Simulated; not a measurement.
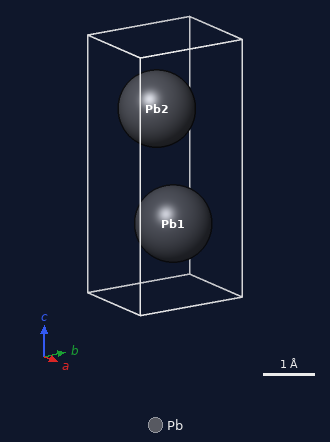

The starting structure (spheres-only view of the cell of the calculation, seen slightly off an axis; atoms are numbered from 1 in the order of the input). An atom can appear more than once, as a periodic image.

## Geometry relaxation of Pb

Pb (P6₃/mmc, 2 atoms in the cell), computed with DFT, PBE, PAW with the program's default frozen-core files, scalar-relativistic, no spin polarisation.

Its volume is 0.70 times that of the source entry. It belongs to a series of runs on one base structure; here: shape and atoms relaxed at 0.7 of the volume. Figures and captions count atoms from 1; the log counts them from 0 in places.

### The input
```yaml
crystal:
  lattice:
    - [3.1421241478, 0.0, 0.0]
    - [-1.5710620739, 2.7211593338, 0.0]
    - [0.0, 0.0, 5.2111845008]
  atoms:
    - { symbol: Pb, position: [0.3333333333, 0.6666666667, 0.25] }
    - { symbol: Pb, position: [0.6666666667, 0.3333333333, 0.75] }
kpoints:
  mp_grid: { grid: [14, 14, 8] }
scf:
  occupations: { method: fermi_dirac, width: 0.05 }
hamiltonian:
  xc: pbe
  pseudopotentials: { kind: paw }
output:
  forces: true
  stress: true
relax:
  f_tol: 0.005
  max_steps: 30
  cell: { stress_tol: 0.21, fix: [volume] }
```

Machine: 1 thread of AMD EPYC (Zen 5), 32 GiB of memory available, shared host.

Launch command:
```bash
dft run input.yaml --threads 1 --pin off --max-ram 2048MiB --backend cpu --events-out ev --progress --plain --runs-dir out
```

### Output
```
Engine: dft, x86_64-unknown-linux-gnu
Pseudopotentials: kind: paw
Pseudopotential: Pb, paw, valence charge 14, recommended cutoff 420 eV (normal), Pb.paw
Functional definition: PBE
  parameter kappa = 0.804
  parameter beta = 0.06672455060314922
  exchange = pbe_x(kappa = kappa, mu = beta*pi^2/3)
  correlation = pbe_c(beta = beta)
Crystal: 2 atoms, lattice volume = 44.557 Å³
Basis set: ecut = 420 eV, 881 PW (Γ), exchange–correlation on 48×48×72 points (8 copies of the dense FFT grid, shifted against one another)
Bands: 18, of which v1, the nominal top of the filled ones, is band 14 counted from 1 (13 counted from 0)
Symmetry: 24 space group operations
Space group: P63/mmc (ITA 194), of the structure as read, at distance tolerance 3.5e-5 Å
k-points: 120 of 1568
Non-local potential: Pb, projectors of the file, l = 0: 2, l = 1: 2, l = 2: 2, l = 3: 2
PAW form: soft (Blöchl's): semilocal exchange-correlation on the pseudo side does not see the compensation charge
PAW one-centre angular grid: Pb, 590 points (default); XC on 64 Gauss nodes
Initial density: superposition of atomic densities (neutral atoms: chi_scale 0, normalization atom), corrected by the library's trained network
Initial wavefunctions: pseudopotential atomic-orbital guess
Functional: x = pbe(κ = 0.804, μ = 0.2195149727645171), c = pbe(β = 0.06672455060314922)
SCF iter   1: F=—  HF=-23811.390483 eV  |F-HF|=—  |Δ(HF+E_count)|=         —  Δρ=1.72e-3  dr2=1.17e-3  ethr=1.77e-3  ⟨swp⟩=6.4  Hψ=11151  notcnv=0
preconditioner: auto → Kerker (q_TF=auto, 2.525 Å⁻¹)  [metal: Δε(μ)=0.065 eV  Ē_g=18.223 eV  σ=0.050 eV  W_gap=0.31  n_scr=10 (ndim 8)  ℏωp=29.4 eV  f_vac=0.000  D(μ)=0.78/eV (n_scr^D=2)]
SCF iter   2: F=—  HF=-23811.388969 eV  |F-HF|=—  |Δ(HF+E_count)|=   1.51e-3  Δρ=1.30e-3  dr2=6.62e-4  ethr=4.19e-6  ⟨swp⟩=2.3  Hψ=4991  notcnv=0  defer=8
SCF iter   3: F=—  HF=-23811.388909 eV  |F-HF|=—  |Δ(HF+E_count)|=   6.06e-5  Δρ=4.93e-4  dr2=7.92e-5  ethr=2.37e-6  ⟨swp⟩=2.0  Hψ=3781  notcnv=0  defer=8
SCF iter   4: F=—  HF=-23811.388887 eV  |F-HF|=—  |Δ(HF+E_count)|=   2.14e-5  Δρ=3.56e-4  dr2=3.61e-5  ethr=2.83e-7  ⟨swp⟩=1.1  Hψ=2173  notcnv=0  defer=8
SCF iter   5: F=—  HF=-23811.388881 eV  |F-HF|=—  |Δ(HF+E_count)|=   6.57e-6  Δρ=3.53e-5  dr2=4.27e-7  ethr=1.29e-7  ⟨swp⟩=2.0  Hψ=3763  notcnv=0  defer=8
SCF iter   6: F=-23811.388881 eV  HF=-23811.388881 eV  |F-HF|=6.29e-9  |Δ(HF+E_count)|=   1.39e-8  Δρ=6.26e-6  dr2=1.70e-8  ethr=3.57e-10  ⟨swp⟩=5.2  Hψ=8162  notcnv=0
SCF 1 converged in 6 iterations: F = -23811.388881 eV  dr2 = 1.70e-8
  greatest PAW one-centre occupation: 0.978 electrons in one spin orbital (limit 2), on the Pb atom at site 1 (counted from 0), in its partial waves of l = 2
relax step   1: F+E_penalty+E_count = -23811.38888060 eV  Δ(F+E_penalty+E_count) = +0.000e0 eV  max|allowed force component| = 8.327e-17 eV/Å  Δτ_max = 0.0000 Å  P = +33.870 GPa  Ω = 44.557 Å³  fix = [volume]  reactions: volume +33.870 GPa  (6 SCF iters, dr2 threshold 1.00e-7 eV, accepted)
Initial density: handed on by an earlier stage of this run
Initial wavefunctions: pseudopotential atomic-orbital guess (no wavefunctions were taken with the density)
iter 1 solved again at ethr=2.11e-7 eV; its pass at ethr=3.10e-3 eV (dr2=5.91e-5 eV) is discarded
SCF iter   1: F=—  HF=-23811.388887 eV  |F-HF|=—  |Δ(HF+E_count)|=         —  Δρ=6.17e-6  dr2=1.66e-8  ethr=2.11e-7  ⟨swp⟩=3.7  Hψ=17877  notcnv=0
eigensolver tolerance schedule: the retry pair's looser diagonalisation over-reported the residual by 3568.92 of it (diagonalisation noise at 0.32 of the residual, at the tolerance the schedule requests for it); recorded, not acted on — ethr = c·dr2/N_el stays at c = 1.0e-1
preconditioner: auto → Kerker (q_TF=auto, 2.525 Å⁻¹)  [metal: Δε(μ)=0.058 eV  Ē_g=18.233 eV  σ=0.050 eV  W_gap=0.28  n_scr=10 (ndim 8)  ℏωp=29.4 eV  f_vac=0.000  D(μ)=0.78/eV (n_scr^D=2)]
SCF iter   2: F=—  HF=-23811.388881 eV  |F-HF|=—  |Δ(HF+E_count)|=   6.20e-6  Δρ=4.36e-6  dr2=8.75e-9  ethr=5.91e-11  ⟨swp⟩=2.7  Hψ=4034  notcnv=0
SCF iter   3: F=-23811.388881 eV  HF=-23811.388881 eV  |F-HF|=1.35e-10  |Δ(HF+E_count)|=   3.31e-9  Δρ=6.65e-7  dr2=7.55e-11  ethr=1.26e-12  ⟨swp⟩=3.8  Hψ=9126  notcnv=0
SCF 2 converged in 3 iterations: F = -23811.388881 eV  dr2 = 7.55e-11
relax step   2: F+E_penalty+E_count = -23811.38888061 eV  Δ(F+E_penalty+E_count) = -2.139e-9 eV  max|allowed force component| = 1.249e-16 eV/Å  Δτ_max = 0.0000 Å  P = +33.870 GPa  Ω = 44.557 Å³  fix = [volume]  reactions: volume +33.870 GPa  stress off target by 1.67e-1 GPa on what of the cell is left free  SCF on the basis re-selected at this cell (its energy is not comparable with the rows above)  (3 SCF iters)
basis re-selected at this cell: Δ(F+E_penalty+E_count) = -2.139e-9 eV, ΔP = -0.000 GPa vs the last step (what re-selecting the basis moved, of the pressure what is left beyond the Pulay correction that the steps carried, after the strain that the cell walked since its last selection, with what the two solves' SCF thresholds leave and, on support functions, any second-order correction that the steps lacked; it is no measure of the basis error at this ecutwfc). This SCF's stress stands 1.67e-1 GPa from its target on what of the cell is left free (relax.cell.stress_tol is 2.10e-1 GPa) and its largest allowed force component is 1.25e-16 eV/Å (relax.f_tol is 5.00e-3 eV/Å): within both
SCF converged after 3 iterations
Free energy (F): -23811.388881 eV
Harris-Foulkes:  -23811.388881 eV  (|F-HF|=1.35e-10)
Internal energy: -23811.382129 eV  (E = F + TS)
E sigma→0 (E₀):  -23811.385505 eV
Entropy (-TS):   -0.006752 eV (-3.376 meV/atom)
Fermi energy:    16.312237 eV
--- Per-component energies (eV) ---
  E_band       = 64.114676
  E_kinetic    = 591.116180
  E_local      = -1609.404575  (includes V_loc(G=0)·N_el)
  E_nonlocal   = 700.011847
  E_hartree    = 663.349001
  E_xc         = -446.907695
  E_vxc        = -272.293192  (∫ρ·V_xc dr)
  E_paw        = -20812.711330  (= ΣΔE_a)
  E_vpaw       = -672.013554  (= ΣTr[D̂ρ^β])
  E_aug_tail   = 0.000094  (compensation charges beyond the density's cutoff)
  E_ewald      = -2896.835651
  E_smearing   = -0.006752  (= −TS)
  E_closure    = -0.000000  (closes the sum)
  Σ components = -23811.388881   (vs F -23811.388881, Δ=0.00e0)
--- Forces (eV/Å), atoms counted from 1 ---
  atom   1  Pb    -0.00000000     0.00000000     0.00000000
  atom   2  Pb     0.00000000    -0.00000000    -0.00000000
  max |Σ_I F_I| component: 7.40e-17 eV/Å
--- Stress (GPa, compression-positive) ---
       33.786243      -0.000000       0.000000
        0.000000      33.786243      -0.000000
        0.000000      -0.000000      34.036508
  P = ⅓ Tr σ = 33.8697 GPa (338.697 kbar)
--- Relaxed structure (1 steps of the walk, 1 accepted, 1 SCFs on fresh bases) ---
  F+E_penalty+E_count = -23811.38888061 eV   max|allowed force component| = 1.249e-16 eV/Å   (the final SCF, on the basis selected at the relaxed cell)
  cell:  # Å, volume = 44.5568 Å³
    - [3.142124147777293, 0.0, 0.0]
    - [-1.5710620738886465, 2.7211593338196653, 0.0]
    - [0.0, 0.0, 5.2111845008]
  atoms:
    - { symbol: Pb, position: [0.3333333333333333, 0.6666666666666666, 0.25] }
    - { symbol: Pb, position: [0.6666666666666665, 0.3333333333333333, 0.75] }
```

### Trajectory as extended XYZ (Å, eV, eV/Å), 2 frames, from step=1 to step=2
```
2
Lattice="3.1421 0.0000 0.0000 -1.5711 2.7212 0.0000 0.0000 0.0000 5.2112" Properties=species:S:1:pos:R:3:forces:R:3 step=1 energy=-23811.38888 pressure_GPa=33.87
Pb    0.0000    1.8141    1.3028    0.0000   0.0000   0.0000
Pb    1.5711    0.9071    3.9084    0.0000   0.0000   0.0000
2
Lattice="3.1421 0.0000 0.0000 -1.5711 2.7212 0.0000 0.0000 0.0000 5.2112" Properties=species:S:1:pos:R:3:forces:R:3 step=2 energy=-23811.38888 pressure_GPa=33.87
Pb    0.0000    1.8141    1.3028    0.0000   0.0000   0.0000
Pb    1.5711    0.9071    3.9084    0.0000   0.0000   0.0000
```

### Key numbers

```tsv
quantity	value
outcome	converged
space group (tolerance 0.01 Å)	P6₃/mmc (194)
electrons treated	28
free energy	−23811.3889 eV
Fermi energy	16.312 eV
pressure	33.87 GPa
final volume	44.56 Å³
largest force (length of the vector) at the end	under 0.001 eV/Å
final cell	a = 3.142 Å, b = 3.142 Å, c = 5.211 Å, α = 90.00°, β = 90.00°, γ = 120.00°
wall time	3.2 s
peak memory	0.44 GiB
```

### Notes

Spin–orbit coupling is left out, which matters for Pb. The cell is under a pressure of 34 GPa at this level, so it is not at its equilibrium volume.
